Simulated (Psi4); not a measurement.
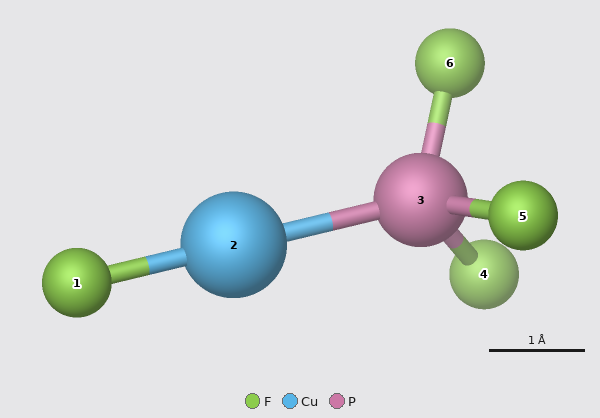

The input geometry (ball-and-stick view, seen at a tilt; atoms are numbered from 1 in the order of the input). Sticks mark near contacts.

**CuPF$_{4}$: single-point calculation**

CuPF$_{4}$, computed with MP2/def2-QZVPP, RHF (Psi4 1.11).

The geometry was optimised with PBE0/def2-TZVP.

Input file (calc.dat)
```
memory 3300 mb

molecule {
  0 1
  F      1.016342    -2.772385     1.383965
  Cu     0.463975    -1.282606     0.641263
  P     -0.191594     0.493214    -0.246053
  F     -1.355169     0.412094    -1.260890
  F      0.824880     1.306947    -1.079694
  F     -0.727352     1.612774     0.675926
  units angstrom
  symmetry c1
}

set globals {
  basis           def2-QZVPP
  scf_type        df
  num_frozen_docc 14
}

e, wfn = energy('mp2', return_wfn=True)
```

Launched with:
```bash
psi4 calc.dat calc.out -n 2
```

What the program printed
```
Psi4 1.11 release

   => Loading Basis Set <=

    Name: DEF2-QZVPP
    Role: ORBITAL
    Keyword: BASIS

         ---------------------------------------------------------
                                   SCF
                              RHF Reference
                        2 Threads,   3147 MiB Core
         ---------------------------------------------------------

  ==> Geometry <==

    Molecular point group: c1
    Full point group: C1

    Geometry (in Angstrom), charge = 0, multiplicity = 1:

       Center              X                  Y                   Z               Mass
    ------------   -----------------  -----------------  -----------------  -----------------
         F            0.906398443028    -2.449784137152     1.222687748259    18.998403162730
         CU           0.354031443028    -0.960005137152     0.479985748259    62.929597720000
         P           -0.301537556972     0.815814862848    -0.407330251741    30.973761998420
         F           -1.465112556972     0.734694862848    -1.422167251741    18.998403162730
         F            0.714936443028     1.629547862848    -1.240971251741    18.998403162730
         F           -0.837295556972     1.935374862848     0.514648748259    18.998403162730

  Running in c1 symmetry.

  Rotational constants: A =      0.15884  B =      0.03495  C =      0.03495 [cm^-1]
  Rotational constants: A =   4761.98906  B =   1047.85682  C =   1047.81190 [MHz]
  Nuclear repulsion =  559.772330275978788

  Charge       = 0
  Multiplicity = 1
  Electrons    = 80
  Nalpha       = 40
  Nbeta        = 40

  ==> Algorithm <==

  SCF Algorithm Type is DF.
  DIIS enabled.
  MOM disabled.
  Fractional occupation disabled.
  Guess Type is SAD.
  Energy threshold   = 1.00e-08
  Density threshold  = 1.00e-08
  Integral threshold = 1.00e-12

  ==> Primary Basis <==

  Basis Set: DEF2-QZVPP
    Blend: DEF2-QZVPP
    Number of shells: 118
    Number of basis functions: 398
    Number of Cartesian functions: 503
    Spherical Harmonics?: true
    Max angular momentum: 4

   => Loading Basis Set <=

    Name: (DEF2-QZVPP AUX)
    Role: JKFIT
    Keyword: DF_BASIS_SCF

  ==> Integral Setup <==

  DFHelper Memory: AOs need 0.727 GiB; user supplied 2.305 GiB.
  SCF_SUBTYPE=INCORE selected. In-core MEM_DF algorithm will be used.
  Using in-core AOs.

  ==> MemDFJK: Density-Fitted J/K Matrices <==

    J tasked:                   Yes
    K tasked:                   Yes
    wK tasked:                   No
    Memory [MiB]:              2360
    Algorithm:                 Core
    Schwarz Cutoff:           1E-12
    Mask sparsity (%):      18.2495
    Fitting Condition:        1E-10

   => Auxiliary Basis Set <=

  Basis Set: (DEF2-QZVPP AUX)
    Blend: DEF2-UNIVERSAL-JKFIT
    Number of shells: 196
    Number of basis functions: 700
    Number of Cartesian functions: 904
    Spherical Harmonics?: true
    Max angular momentum: 6

  Minimum eigenvalue in the overlap matrix is 1.5983399605E-04.
  Reciprocal condition number of the overlap matrix is 2.1971752406E-05.
    Using symmetric orthogonalization.

  ==> Pre-Iterations <==

  SCF Guess: Superposition of Atomic Densities via on-the-fly atomic UHF (no occupation information).

   -------------------------
    Irrep   Nso     Nmo
   -------------------------
     A        398     398
   -------------------------
    Total     398     398
   -------------------------

  ==> Iterations <==

                           Total Energy        Delta E     RMS |[F,P]|

   @DF-RHF iter SAD: -2374.30325458204743   -2.37430e+03   0.00000e+00
   @DF-RHF iter   1: -2375.17717247781229   -8.73918e-01   9.52291e-03 ADIIS/DIIS
   @DF-RHF iter   2: -2339.80533357254762    3.53718e+01   1.91065e-02 ADIIS/DIIS
   @DF-RHF iter   3: -2376.81841276986688   -3.70131e+01   5.00640e-03 ADIIS/DIIS
   @DF-RHF iter   4: -2377.70533888544696   -8.86926e-01   1.67131e-03 ADIIS/DIIS
   @DF-RHF iter   5: -2377.82109672299339   -1.15758e-01   3.82338e-04 ADIIS/DIIS
   @DF-RHF iter   6: -2377.82713309478368   -6.03637e-03   1.22072e-04 ADIIS/DIIS
   @DF-RHF iter   7: -2377.82775418892334   -6.21094e-04   3.78398e-05 DIIS
   @DF-RHF iter   8: -2377.82787370672486   -1.19518e-04   1.60975e-05 DIIS
   @DF-RHF iter   9: -2377.82789171412151   -1.80074e-05   8.20520e-06 DIIS
   @DF-RHF iter  10: -2377.82789554583360   -3.83171e-06   1.14187e-06 DIIS
   @DF-RHF iter  11: -2377.82789580876670   -2.62933e-07   1.36656e-06 DIIS
   @DF-RHF iter  12: -2377.82789591323035   -1.04464e-07   4.25763e-07 DIIS
   @DF-RHF iter  13: -2377.82789594148335   -2.82530e-08   1.54141e-07 DIIS
   @DF-RHF iter  14: -2377.82789594343603   -1.95269e-09   2.20449e-08 DIIS
   @DF-RHF iter  15: -2377.82789594352926   -9.32232e-11   4.76987e-09 DIIS
  Energy and wave function converged.

  ==> Post-Iterations <==

    Orbital Energies [Eh]
    ---------------------

    Doubly Occupied:

       1A   -328.863043     2A    -80.187084     3A    -40.900674
       4A    -35.698960     5A    -35.698959     6A    -35.696874
       7A    -26.397325     8A    -26.397309     9A    -26.397290
      10A    -26.142852    11A     -7.709229    12A     -5.604716
      13A     -5.604715    14A     -5.602666    15A     -5.085306
      16A     -3.398895    17A     -3.392299    18A     -3.392299
      19A     -1.754353    20A     -1.699498    21A     -1.699469
      22A     -1.412357    23A     -0.979921    24A     -0.853328
      25A     -0.853302    26A     -0.833078    27A     -0.784148
      28A     -0.784128    29A     -0.740705    30A     -0.740681
      31A     -0.724571    32A     -0.633422    33A     -0.573253
      34A     -0.573248    35A     -0.559863    36A     -0.559857
      37A     -0.532486    38A     -0.480583    39A     -0.480582
      40A     -0.450158

    Virtual:

      41A      0.036037    42A      0.036054    43A      0.051710
      44A      0.089844    45A      0.108734    46A      0.108754
      47A      0.151127    48A      0.192432    49A      0.192470
      50A      0.196488    51A      0.217318    52A      0.217375
      53A      0.286327    54A      0.286364    55A      0.300960
      56A      0.300968    57A      0.310135    58A      0.328104
      59A      0.342297    60A      0.374472    61A      0.374530
      62A      0.397540    63A      0.454431    64A      0.454454
      65A      0.478498    66A      0.500807    67A      0.503838
      68A      0.503941    69A      0.525334    70A      0.564017
      71A      0.575202    72A      0.575284    73A      0.623493
      74A      0.623572    75A      0.635963    76A      0.640293
      77A      0.640353    78A      0.660747    79A      0.660788
      80A      0.727193    81A      0.743118    82A      0.743139
      83A      0.763598    84A      0.780778    85A      0.780828
      86A      0.872405    87A      0.889432    88A      0.924566
      89A      0.982071    90A      0.996461    91A      0.996508
      92A      1.009149    93A      1.009213    94A      1.036697
      95A      1.036795    96A      1.100743    97A      1.101034
      98A      1.112498    99A      1.171489   100A      1.232158
     101A      1.251515   102A      1.251587   103A      1.290677
     104A      1.290738   105A      1.309156   106A      1.448112
     107A      1.456281   108A      1.456313   109A      1.489885
     110A      1.495691   111A      1.495837   112A      1.622522
     113A      1.641298   114A      1.641383   115A      1.754414
     116A      1.754555   117A      1.780189   118A      1.783707
     119A      1.783746   120A      1.797084   121A      1.871254
     122A      1.871463   123A      1.888519   124A      1.888645
     125A      1.906868   126A      1.925307   127A      1.925350
     128A      1.990443   129A      1.993302   130A      1.993371
     131A      2.016314   132A      2.045933   133A      2.059863
     134A      2.059994   135A      2.114533   136A      2.144597
     137A      2.184972   138A      2.185266   139A      2.214765
     140A      2.214881   141A      2.242015   142A      2.266127
     143A      2.266208   144A      2.317737   145A      2.423506
     146A      2.423609   147A      2.589135   148A      2.589329
     149A      2.642747   150A      2.682652   151A      2.682818
     152A      2.713469   153A      2.771931   154A      2.772080
     155A      2.806116   156A      2.806736   157A      2.831308
     158A      2.831481   159A      2.841660   160A      2.856918
     161A      2.907761   162A      2.907846   163A      3.006683
     164A      3.045375   165A      3.045470   166A      3.150186
     167A      3.150368   168A      3.189525   169A      3.215396
     170A      3.215604   171A      3.279150   172A      3.283999
     173A      3.284143   174A      3.534083   175A      3.554094
     176A      3.554192   177A      3.578929   178A      3.579401
     179A      3.580137   180A      3.734298   181A      3.755190
     182A      3.955234   183A      4.024758   184A      4.024839
     185A      4.398349   186A      4.442535   187A      4.482549
     188A      4.482603   189A      4.519628   190A      4.521263
     191A      4.521296   192A      4.559352   193A      4.667557
     194A      4.668317   195A      4.704818   196A      4.704853
     197A      4.764941   198A      4.788099   199A      4.788194
     200A      4.835389   201A      4.856361   202A      4.856519
     203A      4.903680   204A      4.924549   205A      4.924663
     206A      5.051011   207A      5.051048   208A      5.054409
     209A      5.099911   210A      5.099916   211A      5.154785
     212A      5.154837   213A      5.259333   214A      5.259444
     215A      5.307562   216A      5.464227   217A      5.475865
     218A      5.475873   219A      5.476857   220A      5.528803
     221A      5.528874   222A      5.613390   223A      5.613484
     224A      5.625594   225A      5.638534   226A      5.672552
     227A      5.672716   228A      5.781849   229A      5.821623
     230A      5.821695   231A      6.014104   232A      6.014136
     233A      6.044551   234A      6.168639   235A      6.193686
     236A      6.193778   237A      6.244344   238A      6.283097
     239A      6.295240   240A      6.295420   241A      6.420375
     242A      6.420538   243A      6.826075   244A      6.898586
     245A      6.898665   246A      7.015444   247A      7.116022
     248A      7.116033   249A      7.159609   250A      7.159762
     251A      7.539709   252A      7.584303   253A      7.584346
     254A      7.654209   255A      7.655194   256A      7.679737
     257A      7.679889   258A      7.736389   259A      7.747074
     260A      7.747183   261A      7.918078   262A      7.918421
     263A      7.918422   264A      7.918943   265A      7.952787
     266A      7.953273   267A      7.956834   268A      7.957099
     269A      7.957547   270A      8.032668   271A      8.150620
     272A      8.150665   273A      8.243370   274A      8.549802
     275A      8.549979   276A      8.844757   277A     11.867060
     278A     11.880524   279A     11.880528   280A     11.887449
     281A     11.887456   282A     11.892995   283A     11.899421
     284A     11.902878   285A     11.902879   286A     11.903601
     287A     11.903604   288A     11.903619   289A     11.904927
     290A     11.940656   291A     11.976420   292A     11.976488
     293A     11.999963   294A     12.000039   295A     12.041382
     296A     12.041397   297A     12.057383   298A     12.125751
     299A     12.134730   300A     12.134753   301A     12.136114
     302A     12.136143   303A     12.137132   304A     12.137160
     305A     12.147505   306A     12.147505   307A     12.181625
     308A     12.192307   309A     12.192310   310A     12.230776
     311A     12.230864   312A     12.248718   313A     12.491373
     314A     15.178326   315A     15.189538   316A     15.189561
     317A     15.200920   318A     15.200937   319A     15.210277
     320A     15.235924   321A     15.341374   322A     15.341501
     323A     15.417433   324A     15.417478   325A     15.418178
     326A     15.420159   327A     15.421946   328A     15.449447
     329A     15.449486   330A     15.568843   331A     15.568874
     332A     15.578519   333A     15.591215   334A     15.591233
     335A     15.676177   336A     15.676356   337A     15.702181
     338A     15.766872   339A     15.766947   340A     15.770793
     341A     15.791666   342A     16.064631   343A     16.507982
     344A     16.508012   345A     16.564913   346A     16.564975
     347A     16.577342   348A     16.600754   349A     16.664417
     350A     16.664492   351A     16.683956   352A     16.712638
     353A     16.712654   354A     16.810941   355A     16.858386
     356A     16.858449   357A     16.953634   358A     17.007449
     359A     17.007456   360A     17.163962   361A     17.164107
     362A     17.287510   363A     17.325446   364A     17.325449
     365A     17.381394   366A     19.391849   367A     19.511630
     368A     19.512094   369A     21.570736   370A     21.935154
     371A     21.935661   372A     21.977587   373A     21.977629
     374A     22.103069   375A     22.103115   376A     22.297891
     377A     26.129305   378A     26.129305   379A     26.131219
     380A     26.132110   381A     26.142268   382A     26.142273
     383A     26.199219   384A     26.199225   385A     26.398667
     386A     41.928289   387A     55.637482   388A     55.751790
     389A     55.751809   390A     55.786446   391A     72.351806
     392A    140.025856   393A    288.836731   394A    289.035908
     395A    289.035928   396A    289.076237   397A    386.249109
     398A    907.572028

    Final Occupation by Irrep:
              A
    DOCC [    40 ]
    NA   [    40 ]
    NB   [    40 ]

  @DF-RHF Final Energy: -2377.82789594352926

   => Energetics <=

    Nuclear Repulsion Energy =            559.7723302759787884
    One-Electron Energy =               -4433.4534910743068394
    Two-Electron Energy =                1495.8532648547991357
    Total Energy =                      -2377.8278959435292563

Computation Completed

Properties will be evaluated at   0.000000,   0.000000,   0.000000 [a0]

Properties computed using the SCF density matrix

 Multipole Moments:

 ------------------------------------------------------------------------------------
     Multipole            Electronic (a.u.)      Nuclear  (a.u.)        Total (a.u.)
 ------------------------------------------------------------------------------------

 L = 1.  Multiply by 2.5417464519 to convert [e a0] to [Debye]
 Dipole X            :          0.0151541           -0.7290763           -0.7139222
 Dipole Y            :         -0.0506904            1.9758504            1.9251601
 Dipole Z            :          0.0277800           -0.9875428           -0.9597628
 Magnitude           :                                                    2.2665107

 ------------------------------------------------------------------------------------

	total time  =         20 seconds =       0.33 minutes

  //>>>>>>>>>>>>>>>>>>>>>>>>>>>>>>>>>>>//
  //               DFMP2               //
  //<<<<<<<<<<<<<<<<<<<<<<<<<<<<<<<<<<<//

   => Loading Basis Set <=

    Name: (DEF2-QZVPP AUX)
    Role: RIFIT
    Keyword: DF_BASIS_MP2

	 --------------------------------------------------------
	                          DF-MP2
	      2nd-Order Density-Fitted Moller-Plesset Theory
	              RMP2 Wavefunction,   2 Threads

	 --------------------------------------------------------

   => Auxiliary Basis Set <=

  Basis Set: (DEF2-QZVPP AUX)
    Blend: DEF2-QZVPP-RI
    Number of shells: 235
    Number of basis functions: 1047
    Number of Cartesian functions: 1462
    Spherical Harmonics?: true
    Max angular momentum: 6

	 --------------------------------------------------------
	                 NBF =   398, NAUX =  1047
	 --------------------------------------------------------
	   CLASS    FOCC     OCC    AOCC    AVIR     VIR    FVIR
	   PAIRS      14      40      26     358     358       0
	 --------------------------------------------------------

	-----------------------------------------------------------
	 ==================> DF-MP2 Energies <====================
	-----------------------------------------------------------
	 Reference Energy          =   -2377.8278959435292563 [Eh]
	 Singles Energy            =      -0.0000000000000000 [Eh]
	 Same-Spin Energy          =      -0.6439414420946272 [Eh]
	 Opposite-Spin Energy      =      -1.5498232561197711 [Eh]
	 Correlation Energy        =      -2.1937646982143981 [Eh]
	 Total Energy              =   -2380.0216606417434377 [Eh]
	-----------------------------------------------------------
	 ================> DF-SCS-MP2 Energies <==================
	-----------------------------------------------------------
	 SCS Same-Spin Scale       =       0.3333333333333333 [-]
	 SCS Opposite-Spin Scale   =       1.2000000000000000 [-]
	 SCS Same-Spin Energy      =      -0.2146471473648757 [Eh]
	 SCS Opposite-Spin Energy  =      -1.8597879073437253 [Eh]
	 SCS Correlation Energy    =      -2.0744350547086010 [Eh]
	 SCS Total Energy          =   -2379.9023309982376304 [Eh]
	-----------------------------------------------------------

	total time  =          8 seconds =       0.13 minutes

    Psi4 run time: 0:00:28.20
```

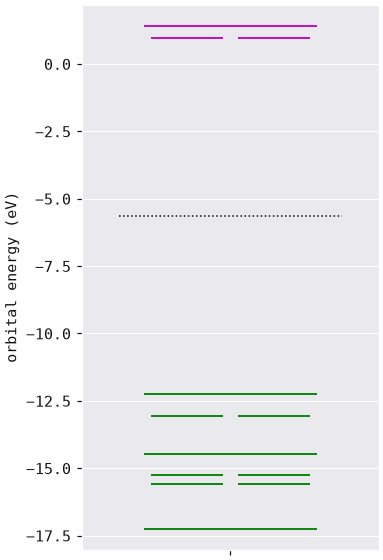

Orbital energies near the frontier (SCF reference); the dotted line parts filled from empty levels, and levels within 0.02 eV of each other stand side by side. Highest filled −12.25 eV, lowest empty 0.98 eV, 13.23 eV apart.

Summary

- outcome: converged
- total energy: −2380.021661 hartree
- SCF energy: −2377.827896 hartree
- MP2 energy: −2380.021661 hartree
- correlation energy: −2.193765 hartree
- basis functions: 398
- HOMO of the SCF reference: −12.25 eV
- LUMO of the SCF reference: 0.98 eV
- hardware: 2 threads of AMD EPYC (Zen 3), 128 GiB of memory available, shared host
- wall time: 31 s (CPU time 69 s)
- peak memory: 1.7 GiB
